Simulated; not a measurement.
# GeSiH₄O (charge −1): geometry relaxation

System: GeSiH₄O, charge −1, multiplicity 2.
Method: B3LYP/def2-SVP, UKS.

The geometry comes from this level: PBE0-D4/def2-TZVP. Figures and captions count atoms from 1; the log counts them from 0 in places.

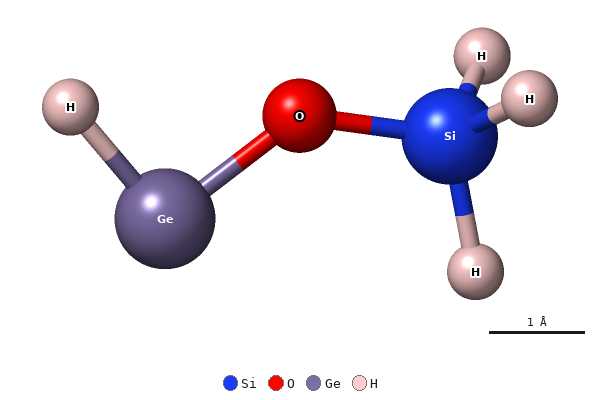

**Figure 1.** The starting structure (ball-and-stick view, seen at a tilt). Sticks mark near contacts. Bond lengths as drawn: Ge–H 1.60 Å, Ge–O 1.79 Å, H–Si 1.49 Å and O–Si 1.64 Å.

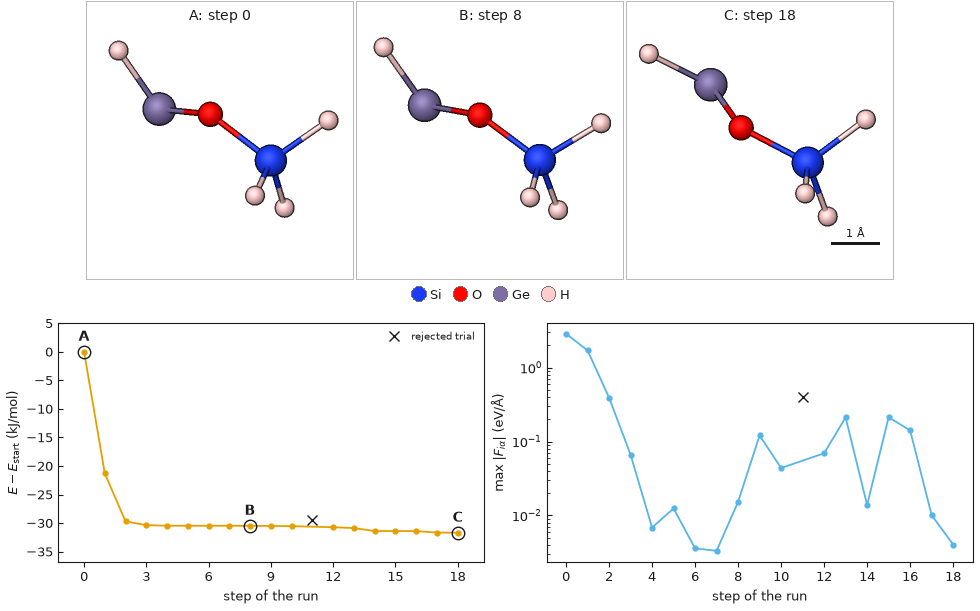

**Figure 2.** Frames of the relaxation (ball-and-stick view, seen at a tilt) above the curves, on which the letters mark them (the first geometry is step 0 here and step 1 in the log).

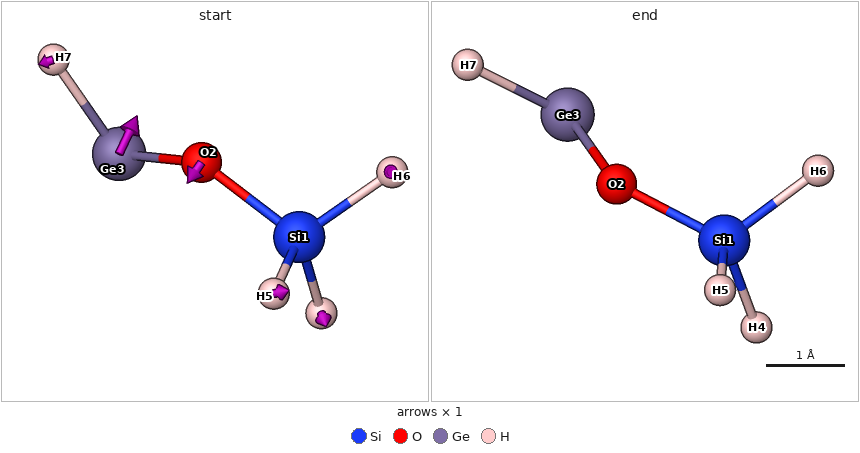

**Figure 3.** Before (left) and after (right) the relaxation, at one scale (ball-and-stick view, seen at a tilt). The pink arrows give the displacements, at true length. The atom that moves furthest after the best rigid fit is Ge3 (0.58 Å). By element the largest moves are Ge 0.58 Å, O 0.34 Å, H 0.25 Å, Si 0.08 Å. Distances before and after: O2–Ge3 1.789 → 1.966 Å, Ge3–H7 1.605 → 1.636 Å, Si1–O2 1.643 → 1.613 Å, Si1–H4 1.490 → 1.514 Å. Among the angles that change: O2–Si1–H6 109.3° → 115.5°, O2–Si1–H4 110.8° → 115.8°, H4–Si1–H5 109.1° → 104.2°. After 18 geometry steps the energy has fallen by 31.7 kJ/mol. Largest force component: 2.9 eV/Å at the start, 0.004 eV/Å at the end. The line search rejected the trial step at point 11 (counted from 0) and went back. (Atoms are counted from 1 in the order of the input.)

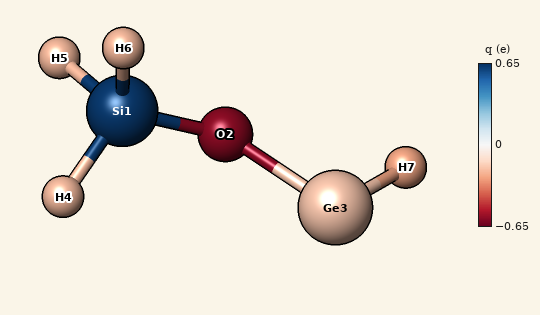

**Figure 4.** Mulliken charges, as the colour of each atom (ball-and-stick view, seen at a tilt; atoms are numbered from 1 in the order of the input). By element: Si +0.62, O −0.58, Ge −0.18 and H −0.25 to −0.20 e.

The input that produced these results follows, with the program's output.

### The input
```yaml
crystal:
  periodic: [false, false, false]
  atoms:
    - {symbol: Si, position_ang: [-0.741700, 0.650900, -0.296500]}
    - {symbol: O, position_ang: [0.533500, -0.139300, 0.373700]}
    - {symbol: Ge, position_ang: [1.261400, -1.756200, 0.134200]}
    - {symbol: H, position_ang: [-1.409200, -0.197600, -1.323800]}
    - {symbol: H, position_ang: [-0.260900, 1.901300, -0.937500]}
    - {symbol: H, position_ang: [-1.722500, 0.988100, 0.766400]}
    - {symbol: H, position_ang: [2.400800, -1.515100, 1.238000]}
basis:
  gaussian: {orbitals: def2-SVP}
total_charge: -1
magnetization: {spin_polarized: true, initial_magnetization: 1}
hamiltonian: {xc: {name: B3LYP}}
relax: {}
```

Command:
```bash
dft run job.yaml --threads 1 --pin off --max-ram 3480MiB --events-out events.jsonl --progress --plain --runs-dir runs
```

### Output
```
The last accepted step is kept in runs//last_step.txt (removed where the run ends without a failure and the disk answers)
Functional definition: B3LYP
  name "B3LYP"
  parameter a0 = 0.2
  parameter ax = 0.72
  parameter ac = 0.81
  exchange = (1 - a0 - ax)*slater_x + ax*b88_x + a0*exact_x
  correlation = (1 - ac)*vwn_rpa_c + ac*lyp_c
873 factors; integrals over basis functions are off by at most 3.5e-4 eV
mean field evaluation 1: about -66498.4749 eV, gradient 1.5e1 eV
mean field evaluation 2: about -66498.9506 eV, gradient 1.3e1 eV
mean field evaluation 4: about -66499.6219 eV, gradient 1.5e0 eV
mean field evaluation 8: about -66499.6337 eV, gradient 2.1e-2 eV
mean field evaluation 16: about -66499.6337 eV, gradient 3.5e-5 eV
mean field -66499.63368802 eV, -2443.8164629641 hartree, gradient 3.5e-5 eV, S^2 0.752879; 0 other end points of the search recorded, 0 dependent functions left out
the calculation of the forces begins
reference -66499.63395089 eV, -2443.8164726243 hartree; 30, 29 occupied and 54, 55 virtual orbitals, 873 factors
relax step   1: F+E_penalty+E_count = -66499.63368802 eV  Δ(F+E_penalty+E_count) = +0.000e0 eV  max|allowed force component| = 2.875e0 eV/Å  Δτ_max = 0.0000 Å  (27 SCF iters, accepted)
these checks for a lower state are left out or cut short: starts, cluster_reference, orbital_swaps, neighbouring_geometries, increment
873 factors; integrals over basis functions are off by at most 3.4e-4 eV
mean field -66499.85452392 eV, -2443.8245785336 hartree, gradient 7.4e-5 eV, S^2 0.752868; 0 other end points of the search recorded, 0 dependent functions left out
[... from here on the field's lines of each further geometry are left out, up to the last ...]
relax step   2: F+E_penalty+E_count = -66499.85452392 eV  Δ(F+E_penalty+E_count) = -2.208e-1 eV  max|allowed force component| = 1.711e0 eV/Å  Δτ_max = 0.1295 Å  (27 SCF iters, accepted)
relax step   3: F+E_penalty+E_count = -66499.94163359 eV  Δ(F+E_penalty+E_count) = -8.711e-2 eV  max|allowed force component| = 3.933e-1 eV/Å  Δτ_max = 0.0775 Å  (27 SCF iters, accepted)
relax step   4: F+E_penalty+E_count = -66499.94825428 eV  Δ(F+E_penalty+E_count) = -6.621e-3 eV  max|allowed force component| = 6.643e-2 eV/Å  Δτ_max = 0.0371 Å  (28 SCF iters, accepted)
relax step   5: F+E_penalty+E_count = -66499.94934924 eV  Δ(F+E_penalty+E_count) = -1.095e-3 eV  max|allowed force component| = 6.858e-3 eV/Å  Δτ_max = 0.0144 Å  (26 SCF iters, accepted)
relax step   6: F+E_penalty+E_count = -66499.94941758 eV  Δ(F+E_penalty+E_count) = -6.834e-5 eV  max|allowed force component| = 1.240e-2 eV/Å  Δτ_max = 0.0296 Å  (28 SCF iters, accepted)
relax step   7: F+E_penalty+E_count = -66499.94943467 eV  Δ(F+E_penalty+E_count) = -1.709e-5 eV  max|allowed force component| = 3.587e-3 eV/Å  Δτ_max = 0.0011 Å  (22 SCF iters, accepted)
relax step   8: F+E_penalty+E_count = -66499.94944403 eV  Δ(F+E_penalty+E_count) = -9.361e-6 eV  max|allowed force component| = 3.313e-3 eV/Å  Δτ_max = 0.0016 Å  (22 SCF iters, accepted)
relax step   9: F+E_penalty+E_count = -66499.94950411 eV  Δ(F+E_penalty+E_count) = -6.008e-5 eV  max|allowed force component| = 1.525e-2 eV/Å  Δτ_max = 0.0127 Å  (28 SCF iters, accepted)
relax step  10: F+E_penalty+E_count = -66499.94978614 eV  Δ(F+E_penalty+E_count) = -2.820e-4 eV  max|allowed force component| = 1.209e-1 eV/Å  Δτ_max = 0.1100 Å  (30 SCF iters, accepted)
relax step  11: F+E_penalty+E_count = -66499.95012403 eV  Δ(F+E_penalty+E_count) = -3.379e-4 eV  max|allowed force component| = 4.379e-2 eV/Å  Δτ_max = 0.0420 Å  (28 SCF iters, accepted)
relax step  12: F+E_penalty+E_count = -66499.93959499 eV  Δ(F+E_penalty+E_count) = +1.053e-2 eV  max|allowed force component| = 3.984e-1 eV/Å  Δτ_max = 0.1950 Å  (31 SCF iters, rejected (line search))
relax step  13: F+E_penalty+E_count = -66499.95209738 eV  Δ(F+E_penalty+E_count) = -1.973e-3 eV  max|allowed force component| = 6.929e-2 eV/Å  Δτ_max = 0.0975 Å  (30 SCF iters, accepted)
relax step  14: F+E_penalty+E_count = -66499.95357867 eV  Δ(F+E_penalty+E_count) = -1.481e-3 eV  max|allowed force component| = 2.114e-1 eV/Å  Δτ_max = 0.0984 Å  (31 SCF iters, accepted)
relax step  15: F+E_penalty+E_count = -66499.95895834 eV  Δ(F+E_penalty+E_count) = -5.380e-3 eV  max|allowed force component| = 1.380e-2 eV/Å  Δτ_max = 0.1076 Å  (30 SCF iters, accepted)
relax step  16: F+E_penalty+E_count = -66499.95903507 eV  Δ(F+E_penalty+E_count) = -7.673e-5 eV  max|allowed force component| = 2.129e-1 eV/Å  Δτ_max = 0.1134 Å  (33 SCF iters, accepted)
relax step  17: F+E_penalty+E_count = -66499.95914430 eV  Δ(F+E_penalty+E_count) = -1.092e-4 eV  max|allowed force component| = 1.413e-1 eV/Å  Δτ_max = 0.0484 Å  (27 SCF iters, accepted)
relax step  18: F+E_penalty+E_count = -66499.96171839 eV  Δ(F+E_penalty+E_count) = -2.574e-3 eV  max|allowed force component| = 1.008e-2 eV/Å  Δτ_max = 0.0611 Å  (27 SCF iters, accepted)
the calculation of the forces begins
reference -66499.96240462 eV, -2443.8285430764 hartree; 30, 29 occupied and 54, 55 virtual orbitals, 873 factors
relax step  19: F+E_penalty+E_count = -66499.96213137 eV  Δ(F+E_penalty+E_count) = -4.130e-4 eV  max|allowed force component| = 4.035e-3 eV/Å  Δτ_max = 0.0408 Å  (27 SCF iters, accepted)
873 factors; integrals over basis functions are off by at most 3.5e-4 eV
mean field evaluation 128: about -66499.9621 eV, gradient 7.5e-3 eV
mean field -66499.96213137 eV, -2443.8285330347 hartree, gradient 3.6e-5 eV, S^2 0.752739; 1 other end points of the search recorded, 0 dependent functions left out
the calculation of the forces begins
reference -66499.96240462 eV, -2443.8285430764 hartree; 30, 29 occupied and 54, 55 virtual orbitals, 873 factors
Total energy: -66499.96240462 eV, -2443.8285430764 hartree
Atom 0 at    -0.688771     0.641523    -0.348334 Å, force    -0.001358     0.002584     0.000673 eV/Å
Atom 1 at     0.685050    -0.090044     0.074843 Å, force    -0.004035     0.000402     0.000457 eV/Å
Atom 2 at     1.084628    -1.930638     0.639708 Å, force     0.000617    -0.000048     0.003790 eV/Å
Atom 3 at    -1.451363     0.001948    -1.489730 Å, force     0.003040    -0.000774    -0.000512 eV/Å
Atom 4 at    -0.440405     2.057546    -0.814605 Å, force     0.000160     0.000073     0.000214 eV/Å
Atom 5 at    -1.718198     0.785163     0.752769 Å, force     0.000570    -0.000882    -0.001126 eV/Å
Atom 6 at     2.590459    -1.533398     1.139849 Å, force     0.001007    -0.001355    -0.003496 eV/Å
Dipole moment:    -0.238466     0.098075    -0.087824 e Å
```

### Trajectory as extended XYZ (Å, eV, eV/Å), 19 frames, from step=1 to step=19
```
7
Properties=species:S:1:pos:R:3:forces:R:3 step=1 energy=-66499.63369
Si   -0.7417    0.6509   -0.2965    1.4854  -1.0768   0.6963
O     0.5335   -0.1393    0.3737   -1.7283   2.8745   0.0536
Ge    1.2614   -1.7562    0.1342    0.9135  -2.5947  -0.6020
H    -1.4092   -0.1976   -1.3238   -0.3656   0.0859  -0.2677
H    -0.2609    1.9013   -0.9375   -0.2136   0.4278  -0.2163
H    -1.7225    0.9881    0.7664   -0.4367   0.2890   0.0437
H     2.4008   -1.5151    1.2380    0.3452  -0.0057   0.2924
7
Properties=species:S:1:pos:R:3:forces:R:3 step=2 energy=-66499.85452
Si   -0.7272    0.6377   -0.2912    0.6535  -0.3736   0.3596
O     0.5438   -0.1385    0.3827   -1.1469   1.7106  -0.0696
Ge    1.3215   -1.8059    0.1592    0.5853  -1.5170  -0.3079
H    -1.4665   -0.1444   -1.3445   -0.0394  -0.0039  -0.0359
H    -0.3389    1.9349   -0.9466    0.0198   0.0735  -0.0746
H    -1.7667    1.0427    0.7181   -0.0916   0.0040   0.0551
H     2.4955   -1.5944    1.2767    0.0193   0.1064   0.0733
7
Properties=species:S:1:pos:R:3:forces:R:3 step=3 energy=-66499.94163
Si   -0.7165    0.6449   -0.2782    0.0962  -0.1320   0.0120
O     0.5393   -0.1298    0.3834   -0.3236   0.3933  -0.0674
Ge    1.3456   -1.8774    0.1419    0.2503  -0.1888   0.1137
H    -1.4732   -0.1230   -1.3387   -0.0022  -0.0089  -0.0068
H    -0.3403    1.9425   -0.9631    0.0010  -0.0053   0.0588
H    -1.7845    1.0399    0.7207    0.0525   0.0269  -0.0013
H     2.4909   -1.5651    1.2886   -0.0742  -0.0853  -0.1090
7
Properties=species:S:1:pos:R:3:forces:R:3 step=4 energy=-66499.94825
Si   -0.7277    0.6442   -0.2882    0.0274   0.0366   0.0430
O     0.5260   -0.1130    0.3808    0.0664  -0.0628   0.0232
Ge    1.3644   -1.8807    0.1563   -0.0070  -0.0062  -0.0091
H    -1.4800   -0.1298   -1.3483   -0.0085   0.0173   0.0021
H    -0.3512    1.9506   -0.9527   -0.0109  -0.0020  -0.0376
H    -1.7823    1.0561    0.7160   -0.0339  -0.0165  -0.0108
H     2.5122   -1.5954    1.2907   -0.0335   0.0335  -0.0108
7
Properties=species:S:1:pos:R:3:forces:R:3 step=5 energy=-66499.94935
Si   -0.7228    0.6447   -0.2837    0.0003  -0.0009  -0.0002
O     0.5306   -0.1170    0.3825    0.0011   0.0002   0.0008
Ge    1.3626   -1.8844    0.1528    0.0067  -0.0021   0.0048
H    -1.4784   -0.1253   -1.3445   -0.0005   0.0028   0.0011
H    -0.3491    1.9481   -0.9572   -0.0006  -0.0006  -0.0003
H    -1.7843    1.0508    0.7164   -0.0002  -0.0003  -0.0008
H     2.5028   -1.5848    1.2883   -0.0069   0.0009  -0.0054
7
Properties=species:S:1:pos:R:3:forces:R:3 step=6 energy=-66499.94942
Si   -0.7209    0.6459   -0.2859    0.0016  -0.0010   0.0006
O     0.5403   -0.1110    0.3712    0.0030  -0.0032  -0.0036
Ge    1.3447   -1.8956    0.1736    0.0081   0.0056   0.0124
H    -1.4732   -0.1220   -1.3507   -0.0005   0.0031   0.0009
H    -0.3553    1.9554   -0.9517   -0.0013  -0.0011   0.0010
H    -1.7840    1.0398    0.7177   -0.0001  -0.0014  -0.0013
H     2.5097   -1.5805    1.2802   -0.0108  -0.0020  -0.0099
7
Properties=species:S:1:pos:R:3:forces:R:3 step=7 energy=-66499.94944
Si   -0.7206    0.6458   -0.2858    0.0005  -0.0007  -0.0006
O     0.5410   -0.1109    0.3707    0.0004   0.0005  -0.0036
Ge    1.3448   -1.8956    0.1742    0.0004  -0.0002   0.0034
H    -1.4733   -0.1216   -1.3506   -0.0002   0.0008  -0.0001
H    -0.3555    1.9554   -0.9517   -0.0003   0.0003   0.0015
H    -1.7838    1.0392    0.7177    0.0004  -0.0010   0.0005
H     2.5088   -1.5802    1.2799   -0.0013   0.0002  -0.0011
7
Properties=species:S:1:pos:R:3:forces:R:3 step=8 energy=-66499.94944
Si   -0.7204    0.6458   -0.2860    0.0003   0.0005  -0.0008
O     0.5419   -0.1107    0.3694    0.0002   0.0009  -0.0033
Ge    1.3446   -1.8959    0.1749   -0.0026  -0.0021   0.0003
H    -1.4735   -0.1212   -1.3507   -0.0001   0.0000  -0.0005
H    -0.3560    1.9557   -0.9514   -0.0002   0.0009   0.0012
H    -1.7833    1.0384    0.7181    0.0002  -0.0011   0.0010
H     2.5082   -1.5800    1.2802    0.0022   0.0009   0.0021
7
Properties=species:S:1:pos:R:3:forces:R:3 step=9 energy=-66499.94950
Si   -0.7193    0.6458   -0.2877    0.0008   0.0047  -0.0004
O     0.5488   -0.1082    0.3589   -0.0008   0.0024  -0.0029
Ge    1.3423   -1.8988    0.1805   -0.0147  -0.0084  -0.0109
H    -1.4750   -0.1188   -1.3521    0.0005  -0.0033  -0.0023
H    -0.3604    1.9586   -0.9499   -0.0008   0.0029   0.0002
H    -1.7797    1.0327    0.7214   -0.0001  -0.0019   0.0027
H     2.5048   -1.5792    1.2834    0.0153   0.0035   0.0136
7
Properties=species:S:1:pos:R:3:forces:R:3 step=10 energy=-66499.94979
Si   -0.7101    0.6472   -0.3024    0.0669   0.0051   0.0412
O     0.6077   -0.0865    0.2687   -0.0616  -0.0050  -0.0403
Ge    1.3207   -1.9241    0.2278   -0.1209   0.0214  -0.0750
H    -1.4874   -0.0986   -1.3639    0.0055  -0.0225  -0.0098
H    -0.3988    1.9855   -0.9371   -0.0078  -0.0028   0.0060
H    -1.7488    0.9825    0.7498    0.0202  -0.0156  -0.0062
H     2.4780   -1.5740    1.3117    0.0977   0.0193   0.0841
7
Properties=species:S:1:pos:R:3:forces:R:3 step=11 energy=-66499.95012
Si   -0.7137    0.6481   -0.2975    0.0438  -0.0045   0.0370
O     0.5866   -0.0909    0.3047   -0.0343  -0.0098  -0.0363
Ge    1.3251   -1.9154    0.2085   -0.0385   0.0377  -0.0045
H    -1.4799   -0.1099   -1.3594    0.0053  -0.0038  -0.0024
H    -0.3869    1.9779   -0.9432   -0.0073  -0.0080   0.0030
H    -1.7610    1.0015    0.7394    0.0098  -0.0092  -0.0109
H     2.4912   -1.5793    1.3019    0.0213  -0.0024   0.0141
7
Properties=species:S:1:pos:R:3:forces:R:3 step=12 energy=-66499.93960 accepted=F
Si   -0.6969    0.6547   -0.3254    0.3829  -0.1018   0.2475
O     0.6949   -0.0398    0.1508   -0.3827  -0.1248  -0.1656
Ge    1.2739   -1.9599    0.2904   -0.1582   0.3984  -0.0330
H    -1.4924   -0.0850   -1.3798    0.0213  -0.0016   0.0053
H    -0.4630    2.0322   -0.9242   -0.0243  -0.1119   0.0491
H    -1.7069    0.9107    0.7902    0.1204  -0.0402  -0.1270
H     2.4517   -1.5809    1.3524    0.0407  -0.0181   0.0238
7
Properties=species:S:1:pos:R:3:forces:R:3 step=13 energy=-66499.95210
Si   -0.7047    0.6530   -0.3107    0.0096   0.0080   0.0174
O     0.6376   -0.0576    0.2287    0.0445  -0.0417   0.0091
Ge    1.2762   -1.9233    0.2715   -0.0693  -0.0045  -0.0368
H    -1.4736   -0.0998   -1.3737   -0.0003  -0.0048  -0.0074
H    -0.4295    2.0054   -0.9305   -0.0025  -0.0011   0.0049
H    -1.7373    0.9498    0.7580    0.0070  -0.0099  -0.0056
H     2.4928   -1.5955    1.3112    0.0110   0.0539   0.0184
7
Properties=species:S:1:pos:R:3:forces:R:3 step=14 energy=-66499.95358
Si   -0.6872    0.6528   -0.3206    0.0475  -0.0225   0.0349
O     0.6942   -0.0393    0.1503   -0.0707  -0.1058  -0.0389
Ge    1.2158   -1.9467    0.3271   -0.0031   0.2114   0.0399
H    -1.4647   -0.0878   -1.3861   -0.0086  -0.0002  -0.0153
H    -0.4598    2.0288   -0.9100    0.0004  -0.0234   0.0267
H    -1.7040    0.8895    0.7815    0.0452  -0.0083  -0.0276
H     2.4671   -1.5652    1.3124   -0.0106  -0.0511  -0.0197
7
Properties=species:S:1:pos:R:3:forces:R:3 step=15 energy=-66499.95896
Si   -0.6891    0.6460   -0.3353    0.0099   0.0064   0.0060
O     0.6916   -0.0676    0.0943    0.0102   0.0006   0.0017
Ge    1.1733   -1.9453    0.4259   -0.0138  -0.0112   0.0064
H    -1.4789   -0.0459   -1.4246   -0.0058  -0.0025  -0.0116
H    -0.4502    2.0391   -0.8706   -0.0042   0.0059  -0.0017
H    -1.6918    0.8472    0.7815    0.0002  -0.0079   0.0028
H     2.5065   -1.5413    1.2834    0.0035   0.0087  -0.0037
7
Properties=species:S:1:pos:R:3:forces:R:3 step=16 energy=-66499.95904
Si   -0.6763    0.6520   -0.3453   -0.1465  -0.2129  -0.0005
O     0.7096   -0.0692    0.0571    0.0160   0.0348  -0.0168
Ge    1.1131   -1.9394    0.5218    0.0141   0.0266   0.0086
H    -1.4689   -0.0250   -1.4516    0.0477   0.0550   0.0436
H    -0.4650    2.0555   -0.8505    0.0424   0.0657   0.0034
H    -1.6784    0.7925    0.7844    0.0283   0.0421  -0.0327
H     2.5273   -1.5343    1.2386   -0.0021  -0.0113  -0.0056
7
Properties=species:S:1:pos:R:3:forces:R:3 step=17 energy=-66499.95914
Si   -0.6842    0.6361   -0.3512   -0.0214   0.0096  -0.0324
O     0.6984   -0.1014    0.0285   -0.0226  -0.0244  -0.0098
Ge    1.1018   -1.9491    0.5678    0.1413   0.0876   0.0596
H    -1.4811    0.0053   -1.4784    0.0119   0.0144   0.0537
H    -0.4443    2.0516   -0.8190    0.0071   0.0224  -0.0153
H    -1.6737    0.7868    0.7846   -0.0201  -0.0221  -0.0152
H     2.5444   -1.4972    1.2222   -0.0962  -0.0874  -0.0406
7
Properties=species:S:1:pos:R:3:forces:R:3 step=18 energy=-66499.96172
Si   -0.6880    0.6411   -0.3499    0.0061  -0.0080   0.0037
O     0.6889   -0.0942    0.0571   -0.0081  -0.0032   0.0024
Ge    1.0977   -1.9379    0.6088   -0.0091   0.0101  -0.0015
H    -1.4663    0.0040   -1.4822    0.0052   0.0009  -0.0005
H    -0.4410    2.0565   -0.8185   -0.0009   0.0008  -0.0012
H    -1.7043    0.7867    0.7631    0.0007  -0.0001  -0.0003
H     2.5745   -1.5240    1.1762    0.0061  -0.0004  -0.0026
7
Properties=species:S:1:pos:R:3:forces:R:3 step=19 energy=-66499.96213
Si   -0.6888    0.6415   -0.3483   -0.0014   0.0026   0.0007
O     0.6851   -0.0900    0.0748   -0.0040   0.0004   0.0005
Ge    1.0846   -1.9306    0.6397    0.0006   0.0000   0.0038
H    -1.4514    0.0019   -1.4897    0.0030  -0.0008  -0.0005
H    -0.4404    2.0575   -0.8146    0.0002   0.0001   0.0002
H    -1.7182    0.7852    0.7528    0.0006  -0.0009  -0.0011
H     2.5905   -1.5334    1.1398    0.0010  -0.0014  -0.0035
```

### Key numbers

| quantity | value |
| --- | --- |
| outcome | converged |
| total energy | −2443.828543 hartree |
| basis functions | 84 |
| largest force | 0.004 eV/Å |
| ⟨S²⟩ | 0.753 |
| SCF solution under orbital rotations | stable |
| hardware | 1 thread of Arm Neoverse V2, 24 GiB of memory available, shared host |
| wall time | 88 s |
| peak memory | 0.23 GiB |
